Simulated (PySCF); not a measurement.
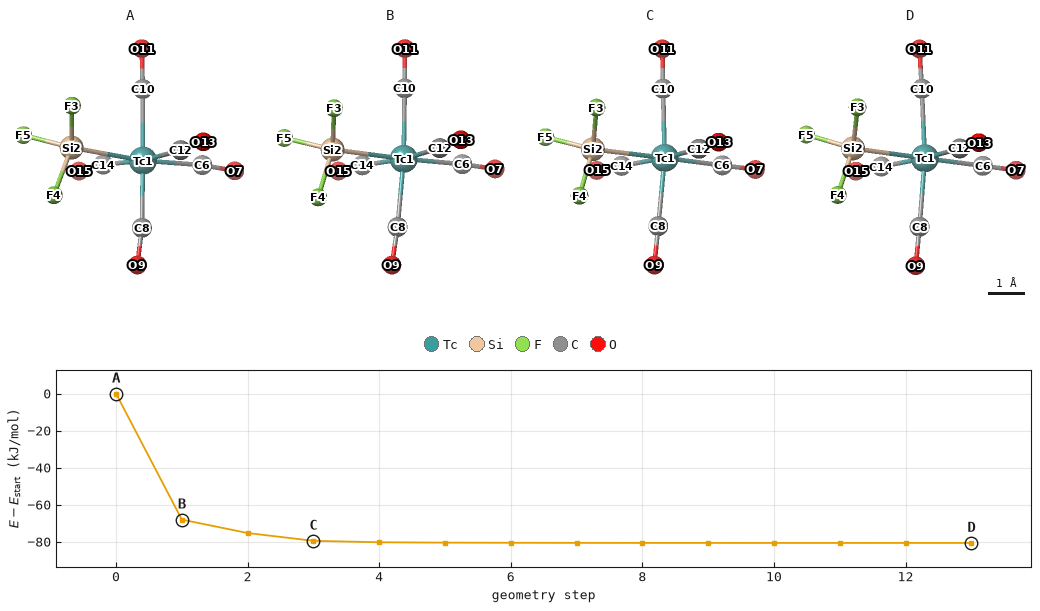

Frames of a relaxation of TcSiC5O5F3, marked on the history of the run. Style: ball-and-stick. Shown at a tilt.

The start comes from GFN2-xTB. Its atoms were then displaced at random by about 0.03 Å.

Computed with PBE0-D3(BJ)/def2-SVP geometry optimisation, gas phase in PySCF. 

Q: Describe the path.

A: The energy falls by 80.6 kJ/mol in 13 geometry steps. F3 moves most after the best rigid fit: 0.17 Å. Largest moves by element: F 0.17 Å, O 0.14 Å, Tc 0.09 Å, C 0.08 Å, Si 0.05 Å. Among the contacts that change: Tc1–C14 1.885 → 1.989 Å, Si2–F4 1.715 → 1.622 Å, Tc1–C12 2.045 → 1.987 Å, Tc1–C10 2.038 → 1.987 Å. Bond angles that change, for instance: C8–Tc1–C14 96.0° → 89.9°, Tc1–Si2–F3 119.5° → 113.5°, Si2–Tc1–C6 174.0° → 179.6°. From step 0 to 1: O9 moves most (0.16 Å), energy −68.0 kJ/mol. From step 1 to 3: O13 moves most (0.10 Å), energy −11.5 kJ/mol. From step 3 to 13: O11 moves most (0.09 Å), energy −1.12 kJ/mol.

Run time: the PBE0-D3(BJ)/def2-SVP geometry optimisation behind this (15 atoms in its input) needed 4.3 min of wall time on 2 threads of Intel Xeon 6975P-C, with a peak memory of 1.5 GiB. The host was shared with other jobs.
